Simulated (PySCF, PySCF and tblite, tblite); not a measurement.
# C₆H₁₀ClF: conformers and averaged spectra, part 2 of 3

PySCF and tblite. Atoms count from 0. Earlier steps stand in the parts before.

## (4) GFN2-xTB relaxation, conformer 5

Job settings and geometry (Å):

```
{"job": {"xc": "GFN2-xTB", "basis": "xTB", "kind": "relax"}, "charge": 0, "multiplicity": 1}
C      2.405900     0.153300    -1.190900
C      1.017900    -0.313700    -0.742800
C      0.674100     0.136900     0.691200
Cl     0.534400     1.925700     0.806800
C     -0.574700    -0.514400     1.243600
C     -1.854800    -0.434600     0.823600
C     -2.402200     0.370400    -0.309900
F     -2.739000    -1.162400     1.536300
H      3.180900    -0.168900    -0.490000
H      2.626900    -0.267000    -2.168400
H      2.437300     1.243800    -1.280600
H      0.273500     0.019400    -1.457900
H      1.008400    -1.413900    -0.759400
H      1.497700    -0.131100     1.350400
H     -0.394700    -1.148900     2.097100
H     -1.663500     0.988000    -0.799000
H     -3.190300     1.032500     0.068800
H     -2.846400    -0.309100    -1.049000
```

The log of the run:

```text
step      E/eV     max force
  0    -740.48032    1.932
  1    -740.51586    1.231
  2    -740.53355    0.492
  3    -740.54502    0.315
  4    -740.55412    0.223
  5    -740.55764    0.170
  6    -740.56136    0.153
  7    -740.56354    0.124
  8    -740.56547    0.120
  9    -740.56707    0.101
 10    -740.56863    0.091
 11    -740.57005    0.103
 12    -740.57132    0.106
 13    -740.57236    0.071
 14    -740.57315    0.076
 15    -740.57375    0.072
 16    -740.57430    0.063
 17    -740.57489    0.058
 18    -740.57556    0.072
 19    -740.57633    0.068
 20    -740.57718    0.109
 21    -740.57802    0.106
 22    -740.57877    0.059
 23    -740.57943    0.059
 24    -740.58007    0.076
 25    -740.58067    0.088
 26    -740.58110    0.055
 27    -740.58134    0.033
 28    -740.58134    0.033
 29    -740.58143    0.029
 30    -740.58169    0.031
 31    -740.58176    0.025
 32    -740.58194    0.048
 33    -740.58207    0.050
 34    -740.58225    0.043
 35    -740.58244    0.041
 36    -740.58265    0.035
 37    -740.58285    0.037
 38    -740.58303    0.034
 39    -740.58316    0.032
 40    -740.58328    0.024
 41    -740.58339    0.027
 42    -740.58350    0.025
 43    -740.58361    0.021
 44    -740.58370    0.022
 45    -740.58377    0.022
 46    -740.58383    0.020
 47    -740.58391    0.023
 48    -740.58399    0.026
 49    -740.58408    0.026
 50    -740.58418    0.026
 51    -740.58427    0.025
 52    -740.58435    0.025
 53    -740.58442    0.021
 54    -740.58449    0.023
 55    -740.58457    0.024
 56    -740.58466    0.024
 57    -740.58471    0.016
 58    -740.58475    0.014
 59    -740.58479    0.016
 60    -740.58484    0.028
 61    -740.58489    0.033
 62    -740.58494    0.022
 63    -740.58498    0.013
 64    -740.58500    0.015
 65    -740.58502    0.016
 66    -740.58504    0.015
 67    -740.58506    0.010
 68    -740.58507    0.015
 69    -740.58509    0.016
 70    -740.58511    0.016
 71    -740.58513    0.011
 72    -740.58515    0.011
 73    -740.58517    0.015
 74    -740.58520    0.018
 75    -740.58523    0.017
 76    -740.58525    0.011
 77    -740.58527    0.013
 78    -740.58530    0.019
 79    -740.58534    0.028
 80    -740.58538    0.024
 81    -740.58541    0.016
 82    -740.58544    0.011
 83    -740.58546    0.016
 84    -740.58548    0.018
 85    -740.58550    0.012
 86    -740.58552    0.008
 87    -740.58553    0.010
 88    -740.58554    0.015
 89    -740.58555    0.012
 90    -740.58556    0.006
 91    -740.58557    0.006
 92    -740.58557    0.010
 93    -740.58558    0.010
 94    -740.58558    0.007
 95    -740.58559    0.005
 96    -740.58559    0.005
 97    -740.58559    0.008
 98    -740.58560    0.008
 99    -740.58561    0.007
100    -740.58561    0.006
101    -740.58562    0.006
102    -740.58563    0.007
103    -740.58563    0.007
104    -740.58564    0.005
105    -740.58565    0.004
106    -740.58565    0.005
107    -740.58566    0.007
108    -740.58567    0.007
109    -740.58568    0.008
110    -740.58569    0.008
111    -740.58570    0.009
112    -740.58572    0.012
113    -740.58574    0.012
114    -740.58575    0.008
115    -740.58576    0.005
116    -740.58577    0.004
```

Gain 0.105 eV; displacement 0.12 Å root mean square.

## (5) Shieldings, conformer 1: PBE0/pcSseg-1

Job settings and geometry (Å):

```
{"job": {"xc": "PBE0", "basis": "pcSseg-1", "kind": "nmr", "pop": true}, "charge": 0, "multiplicity": 1}
C      2.726349    -0.708106     0.114051
C      1.664232     0.285217    -0.338971
C      0.320284     0.055237     0.338427
Cl     0.484723     0.373813     2.119368
C     -0.740301     0.952956    -0.193680
C     -2.041204     0.697360    -0.158007
C     -2.765523    -0.482945     0.384861
F     -2.879688     1.617330    -0.695128
H      2.887514    -0.627898     1.185783
H      2.420869    -1.726962    -0.114157
H      3.666819    -0.508360    -0.392646
H      1.999130     1.303619    -0.133633
H      1.508243     0.190274    -1.416795
H      0.032989    -0.995833     0.268908
H     -0.411461     1.897093    -0.603038
H     -3.103620    -1.124849    -0.428975
H     -3.645527    -0.139682     0.926177
H     -2.132589    -1.051946     1.056577
```

The log of the run:

```text
coarse grid: 15432 points
cycle   1  E = -793.9741683620  dE =  8.445e-01  |g| = 5.702e-01  |ddm| = 3.706e+00
cycle   2  E = -793.9447011901  dE =  2.947e-02  |g| = 7.261e-01  |ddm| = 1.001e+00
cycle   3  E = -794.0431716985  dE = -9.847e-02  |g| = 8.880e-02  |ddm| = 5.471e-01
cycle   4  E = -794.0447411564  dE = -1.569e-03  |g| = 3.436e-02  |ddm| = 9.296e-02
cycle   5  E = -794.0449867713  dE = -2.456e-04  |g| = 1.059e-02  |ddm| = 3.058e-02
cycle   6  E = -794.0450107019  dE = -2.393e-05  |g| = 4.059e-03  |ddm| = 1.283e-02
cycle   7  E = -794.0450143966  dE = -3.695e-06  |g| = 9.360e-04  |ddm| = 4.280e-03
final grid: 144320 points
cycle   8  E = -794.0998097099  dE = -5.838e-05  |g| = 9.752e-03  |ddm| = 3.856e-02
cycle   9  E = -794.0997982281  dE =  1.148e-05  |g| = 1.238e-02  |ddm| = 1.769e-02
cycle  10  E = -794.0998310175  dE = -3.279e-05  |g| = 1.830e-03  |ddm| = 1.078e-02
cycle  11  E = -794.0998315854  dE = -5.679e-07  |g| = 4.110e-04  |ddm| = 1.897e-03
cycle  12  E = -794.0998316186  dE = -3.327e-08  |g| = 1.524e-04  |ddm| = 4.106e-04
cycle  13  E = -794.0998316238  dE = -5.186e-09  |g| = 4.345e-05  |ddm| = 1.512e-04
cycle  14  E = -794.0998316242  dE = -4.036e-10  |g| = 9.571e-06  |ddm| = 4.037e-05
converged SCF energy = -794.0998316242

GIAO shielding tensors (ppm)
atom      isotropic    diamagn.    paramagn.     s11        s22        s33       span
  0 C      172.406     245.256     -72.849    159.168    170.433    187.618     28.450
  1 C      150.295     247.686     -97.391    138.126    144.078    168.682     30.555
  2 C      121.183     248.318    -127.134     89.730    125.353    148.467     58.737
  3 Cl     745.015    1148.872    -403.857    529.018    645.436   1060.591    531.573
  4 C       69.456     257.981    -188.525    -23.086     94.413    137.041    160.127
  5 C       12.902     253.571    -240.669    -86.363     57.177     67.891    154.255
  6 C      169.867     251.417     -81.550    159.924    162.771    186.905     26.981
  7 F      258.311     475.482    -217.171    163.106    286.730    325.095    161.989
  8 H       29.989      29.179       0.811     24.694     30.959     34.314      9.620
  9 H       30.956      29.459       1.497     26.557     28.833     37.479     10.921
 10 H       30.568      27.047       3.521     25.717     27.576     38.411     12.694
 11 H       30.035      31.425      -1.390     25.878     29.591     34.636      8.758
 12 H       29.898      31.691      -1.793     24.472     29.553     35.668     11.196
 13 H       27.569      34.018      -6.449     24.043     26.827     31.838      7.795
 14 H       26.200      32.469      -6.269     23.050     25.160     30.390      7.340
 15 H       29.582      28.701       0.881     25.942     26.735     36.069     10.127
 16 H       29.703      26.707       2.996     26.026     27.210     35.872      9.846
 17 H       29.349      31.769      -2.419     24.286     30.552     33.210      8.923
```

It took 89 s on 1 thread of AMD EPYC, shared host; peak memory 0.85 GiB.

Key values: HOMO -7.25 eV, LUMO -0.27 eV; dipole 2.16 D.

The fields below are evaluated on a grid from the run's orbitals.

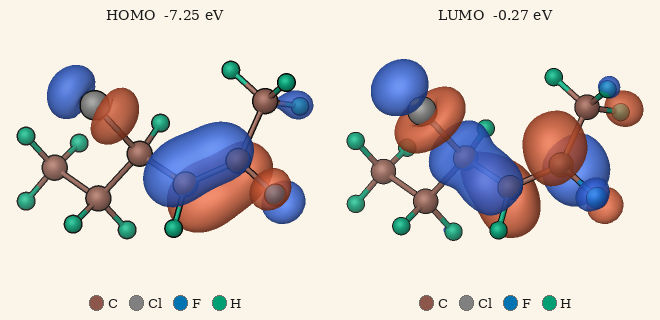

Frontier orbitals at PBE0/pcSseg-1; each surface holds 70 % of the orbital's density, blue and red mark the sign.

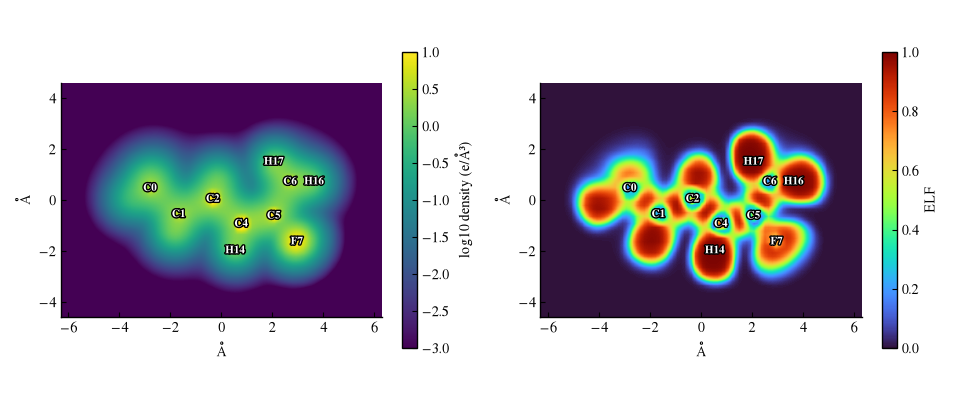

Density (left) and ELF (right) in a plane through or near 10 of the atoms.

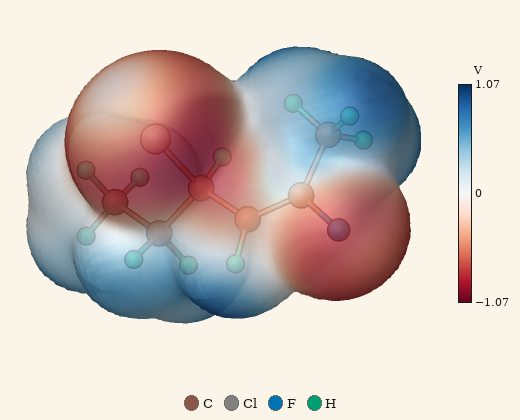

The potential that a unit positive charge feels on the 0.002 e/bohr³ surface, from -0.83 V near Cl3 to 1.07 V near H13.

## (6) Shieldings, conformer 2: PBE0/pcSseg-1

Job settings and geometry (Å):

```
{"job": {"xc": "PBE0", "basis": "pcSseg-1", "kind": "nmr", "pop": false}, "charge": 0, "multiplicity": 1}
C      2.152739    -0.098362    -0.746320
C      1.770276     0.109139     0.715573
C      0.283203    -0.145050     0.926295
Cl    -0.079048    -0.033212     2.700832
C     -0.568185     0.848571     0.223078
C     -1.716237     0.590378    -0.388146
C     -2.452805    -0.690407    -0.560180
F     -2.354107     1.628365    -0.985775
H      3.214069     0.089286    -0.884638
H      1.940313    -1.118980    -1.056322
H      1.594565     0.578119    -1.388894
H      2.342068    -0.572983     1.347010
H      2.007861     1.129740     1.020740
H      0.029681    -1.168857     0.646934
H     -0.222579     1.872333     0.252074
H     -2.377185    -1.028318    -1.593970
H     -3.506454    -0.525135    -0.340339
H     -2.066935    -1.458310     0.100391
```

The log of the run:

```text
coarse grid: 15432 points
cycle   1  E = -793.9750198751  dE =  8.430e-01  |g| = 5.697e-01  |ddm| = 3.702e+00
cycle   2  E = -793.9436435719  dE =  3.138e-02  |g| = 7.322e-01  |ddm| = 9.929e-01
cycle   3  E = -794.0437146005  dE = -1.001e-01  |g| = 8.979e-02  |ddm| = 5.431e-01
cycle   4  E = -794.0453188100  dE = -1.604e-03  |g| = 3.591e-02  |ddm| = 9.534e-02
cycle   5  E = -794.0455907352  dE = -2.719e-04  |g| = 1.154e-02  |ddm| = 3.373e-02
cycle   6  E = -794.0456193984  dE = -2.866e-05  |g| = 4.082e-03  |ddm| = 1.397e-02
cycle   7  E = -794.0456229958  dE = -3.597e-06  |g| = 9.686e-04  |ddm| = 4.254e-03
final grid: 144320 points
cycle   8  E = -794.1003643906  dE = -4.960e-05  |g| = 9.499e-03  |ddm| = 3.238e-02
cycle   9  E = -794.1003516692  dE =  1.272e-05  |g| = 1.238e-02  |ddm| = 1.734e-02
cycle  10  E = -794.1003848611  dE = -3.319e-05  |g| = 1.758e-03  |ddm| = 1.086e-02
cycle  11  E = -794.1003853876  dE = -5.265e-07  |g| = 4.101e-04  |ddm| = 1.806e-03
cycle  12  E = -794.1003854211  dE = -3.353e-08  |g| = 1.444e-04  |ddm| = 4.147e-04
cycle  13  E = -794.1003854258  dE = -4.661e-09  |g| = 4.244e-05  |ddm| = 1.483e-04
cycle  14  E = -794.1003854262  dE = -3.897e-10  |g| = 9.191e-06  |ddm| = 3.824e-05
converged SCF energy = -794.1003854262

GIAO shielding tensors (ppm)
atom      isotropic    diamagn.    paramagn.     s11        s22        s33       span
  0 C      172.528     247.929     -75.400    162.593    168.208    186.784     24.191
  1 C      149.024     247.984     -98.961    131.486    145.714    169.871     38.385
  2 C      123.089     244.704    -121.615     92.390    118.774    158.105     65.715
  3 Cl     713.814    1147.261    -433.447    432.580    651.772   1057.091    624.511
  4 C       69.329     259.334    -190.005    -21.191     93.534    135.645    156.836
  5 C       13.856     253.141    -239.285    -84.890     58.512     67.947    152.837
  6 C      170.298     250.855     -80.557    159.716    164.039    187.138     27.422
  7 F      256.404     476.086    -219.682    161.504    284.167    323.541    162.037
  8 H       30.584      28.044       2.540     25.873     27.423     38.455     12.582
  9 H       31.064      30.636       0.428     26.899     29.216     37.076     10.178
 10 H       30.756      31.135      -0.379     25.824     30.902     35.541      9.716
 11 H       29.682      30.452      -0.770     24.429     29.941     34.675     10.246
 12 H       30.013      31.099      -1.087     26.086     29.890     34.062      7.975
 13 H       27.596      32.655      -5.059     25.006     26.714     31.070      6.064
 14 H       26.434      32.742      -6.308     24.372     24.943     29.988      5.616
 15 H       29.648      29.078       0.570     25.859     27.064     36.019     10.161
 16 H       29.699      26.587       3.112     25.905     27.131     36.060     10.155
 17 H       29.511      31.229      -1.718     24.638     30.822     33.074      8.436
```

Wall time 61 s (1 thread of AMD EPYC, shared host); peak memory 0.88 GiB.

This run: HOMO -7.30 eV, LUMO -0.24 eV; dipole 2.50 D.

## (7) Shieldings, conformer 3: PBE0/pcSseg-1

Job settings and geometry (Å):

```
{"job": {"xc": "PBE0", "basis": "pcSseg-1", "kind": "nmr", "pop": false}, "charge": 0, "multiplicity": 1}
C      2.341060    -0.950277    -0.183462
C      1.348575    -0.607180     0.920574
C      0.425321     0.565380     0.588905
Cl     1.411245     2.072658     0.422881
C     -0.341455     0.384752    -0.671319
C     -1.662158     0.353279    -0.778428
C     -2.726963     0.462825     0.255391
F     -2.180746     0.165930    -2.019434
H      1.832097    -1.339144    -1.061216
H      2.909567    -0.068546    -0.467581
H      3.035925    -1.708103     0.169553
H      0.714018    -1.472584     1.128647
H      1.894578    -0.361868     1.833719
H     -0.236553     0.753323     1.436510
H      0.244644     0.296328    -1.573970
H     -3.159002    -0.518930     0.450620
H     -3.520542     1.108018    -0.118463
H     -2.338370     0.870458     1.182088
```

The log of the run:

```text
coarse grid: 15432 points
cycle   1  E = -793.9738855623  dE =  8.474e-01  |g| = 5.726e-01  |ddm| = 3.699e+00
cycle   2  E = -793.9407876796  dE =  3.310e-02  |g| = 7.393e-01  |ddm| = 1.002e+00
cycle   3  E = -794.0433865178  dE = -1.026e-01  |g| = 8.862e-02  |ddm| = 5.578e-01
cycle   4  E = -794.0449276628  dE = -1.541e-03  |g| = 3.563e-02  |ddm| = 9.287e-02
cycle   5  E = -794.0451975625  dE = -2.699e-04  |g| = 1.120e-02  |ddm| = 3.200e-02
cycle   6  E = -794.0452242907  dE = -2.673e-05  |g| = 4.188e-03  |ddm| = 1.330e-02
cycle   7  E = -794.0452281219  dE = -3.831e-06  |g| = 8.950e-04  |ddm| = 4.433e-03
final grid: 144320 points
cycle   8  E = -794.0991421563  dE = -5.433e-05  |g| = 9.876e-03  |ddm| = 3.812e-02
cycle   9  E = -794.0991289228  dE =  1.323e-05  |g| = 1.285e-02  |ddm| = 1.803e-02
cycle  10  E = -794.0991639612  dE = -3.504e-05  |g| = 1.831e-03  |ddm| = 1.121e-02
cycle  11  E = -794.0991645351  dE = -5.739e-07  |g| = 4.172e-04  |ddm| = 1.865e-03
cycle  12  E = -794.0991645703  dE = -3.518e-08  |g| = 1.522e-04  |ddm| = 4.072e-04
cycle  13  E = -794.0991645754  dE = -5.084e-09  |g| = 4.296e-05  |ddm| = 1.487e-04
cycle  14  E = -794.0991645758  dE = -3.897e-10  |g| = 9.018e-06  |ddm| = 4.238e-05
converged SCF energy = -794.0991645758

GIAO shielding tensors (ppm)
atom      isotropic    diamagn.    paramagn.     s11        s22        s33       span
  0 C      178.578     247.264     -68.685    172.323    176.449    186.962     14.639
  1 C      150.831     247.818     -96.987    134.401    148.002    170.090     35.689
  2 C      122.603     245.658    -123.055     93.429    119.795    154.584     61.155
  3 Cl     765.399    1147.861    -382.462    502.757    725.019   1068.420    565.663
  4 C       71.743     260.328    -188.585    -24.632     93.577    146.284    170.916
  5 C       18.967     252.557    -233.590    -72.898     61.589     68.208    141.105
  6 C      170.598     250.689     -80.091    159.420    164.762    187.612     28.192
  7 F      260.082     476.263    -216.181    165.492    294.602    320.152    154.660
  8 H       30.658      30.570       0.088     25.389     29.906     36.680     11.291
  9 H       30.033      29.757       0.276     24.674     30.864     34.562      9.888
 10 H       30.761      27.763       2.998     25.927     27.736     38.619     12.692
 11 H       30.067      31.660      -1.593     25.313     29.006     35.880     10.566
 12 H       29.771      30.671      -0.900     25.067     28.601     35.644     10.577
 13 H       27.090      32.762      -5.673     23.741     25.171     32.357      8.616
 14 H       26.047      33.031      -6.984     23.025     24.085     31.032      8.007
 15 H       29.669      28.798       0.871     25.764     27.080     36.164     10.400
 16 H       29.728      26.655       3.073     25.772     27.283     36.129     10.357
 17 H       29.596      31.166      -1.570     24.642     30.905     33.241      8.599
```

Wall time 57 s (1 thread of AMD EPYC, shared host); peak memory 0.88 GiB.

In short: HOMO -7.32 eV, LUMO -0.06 eV; dipole 2.64 D.

## (8) Shieldings, conformer 4: PBE0/pcSseg-1

Job settings and geometry (Å):

```
{"job": {"xc": "PBE0", "basis": "pcSseg-1", "kind": "nmr", "pop": false}, "charge": 0, "multiplicity": 1}
C      1.898648    -0.007204     1.148100
C      0.994319    -0.968864     0.384373
C      0.646922    -0.411606    -0.994674
Cl    -0.283853    -1.662195    -1.911126
C     -0.109306     0.874743    -0.954721
C     -1.329050     1.059597    -0.466582
C     -2.291582     0.099514     0.133835
F     -1.820670     2.324752    -0.500614
H      2.821402     0.169830     0.600551
H      1.400536     0.946875     1.301315
H      2.150679    -0.425548     2.118823
H      1.500371    -1.927653     0.257632
H      0.079798    -1.141112     0.951346
H      1.562756    -0.273335    -1.574238
H      0.397907     1.736097    -1.365597
H     -2.038816    -0.920470    -0.133993
H     -3.293251     0.330680    -0.225615
H     -2.295570     0.202216     1.219528
```

The log of the run:

```text
coarse grid: 15432 points
cycle   1  E = -793.9727274357  dE =  8.489e-01  |g| = 5.683e-01  |ddm| = 3.702e+00
cycle   2  E = -793.9454084930  dE =  2.732e-02  |g| = 7.183e-01  |ddm| = 9.500e-01
cycle   3  E = -794.0402537135  dE = -9.485e-02  |g| = 8.802e-02  |ddm| = 5.073e-01
cycle   4  E = -794.0417614819  dE = -1.508e-03  |g| = 3.515e-02  |ddm| = 9.684e-02
cycle   5  E = -794.0420213413  dE = -2.599e-04  |g| = 1.058e-02  |ddm| = 3.286e-02
cycle   6  E = -794.0420447939  dE = -2.345e-05  |g| = 4.187e-03  |ddm| = 1.296e-02
cycle   7  E = -794.0420486712  dE = -3.877e-06  |g| = 9.476e-04  |ddm| = 4.320e-03
final grid: 144320 points
cycle   8  E = -794.0956695007  dE = -5.404e-05  |g| = 9.488e-03  |ddm| = 3.660e-02
cycle   9  E = -794.0956584043  dE =  1.110e-05  |g| = 1.193e-02  |ddm| = 1.728e-02
cycle  10  E = -794.0956903200  dE = -3.192e-05  |g| = 1.752e-03  |ddm| = 1.061e-02
cycle  11  E = -794.0956908229  dE = -5.029e-07  |g| = 4.043e-04  |ddm| = 1.830e-03
cycle  12  E = -794.0956908541  dE = -3.113e-08  |g| = 1.415e-04  |ddm| = 4.151e-04
cycle  13  E = -794.0956908586  dE = -4.544e-09  |g| = 4.785e-05  |ddm| = 1.491e-04
cycle  14  E = -794.0956908591  dE = -5.004e-10  |g| = 9.666e-06  |ddm| = 4.187e-05
converged SCF energy = -794.0956908591

GIAO shielding tensors (ppm)
atom      isotropic    diamagn.    paramagn.     s11        s22        s33       span
  0 C      172.761     247.752     -74.991    163.101    167.697    187.485     24.384
  1 C      148.885     248.101     -99.216    130.204    148.378    168.073     37.869
  2 C      124.864     247.281    -122.417     94.204    122.087    158.300     64.096
  3 Cl     748.819    1147.534    -398.715    467.216    718.557   1060.684    593.467
  4 C       73.494     258.014    -184.520    -18.616     92.319    146.778    165.394
  5 C       10.458     253.152    -242.694    -95.354     56.784     69.943    165.297
  6 C      167.598     250.852     -83.255    157.583    160.916    184.294     26.711
  7 F      249.324     475.917    -226.592    153.393    285.176    309.404    156.010
  8 H       31.024      29.740       1.285     26.789     28.703     37.581     10.793
  9 H       30.628      31.025      -0.396     25.647     31.048     35.190      9.543
 10 H       30.611      28.690       1.921     26.004     27.546     38.283     12.279
 11 H       29.771      30.788      -1.017     24.377     30.141     34.795     10.418
 12 H       29.882      32.416      -2.534     26.068     30.617     32.961      6.893
 13 H       27.582      31.424      -3.841     23.179     27.084     32.484      9.305
 14 H       25.902      31.796      -5.895     23.601     26.060     28.043      4.442
 15 H       28.626      30.552      -1.926     23.440     28.544     33.894     10.454
 16 H       29.705      26.764       2.941     25.701     27.234     36.180     10.479
 17 H       29.685      29.693      -0.008     26.019     27.557     35.478      9.459
```

Run time: 57 s. Hardware: 1 thread of AMD EPYC, shared host; peak memory 0.88 GiB.

Key values: HOMO -7.26 eV, LUMO -0.32 eV; dipole 1.98 D.

(Part 2 of 3 ends here.)
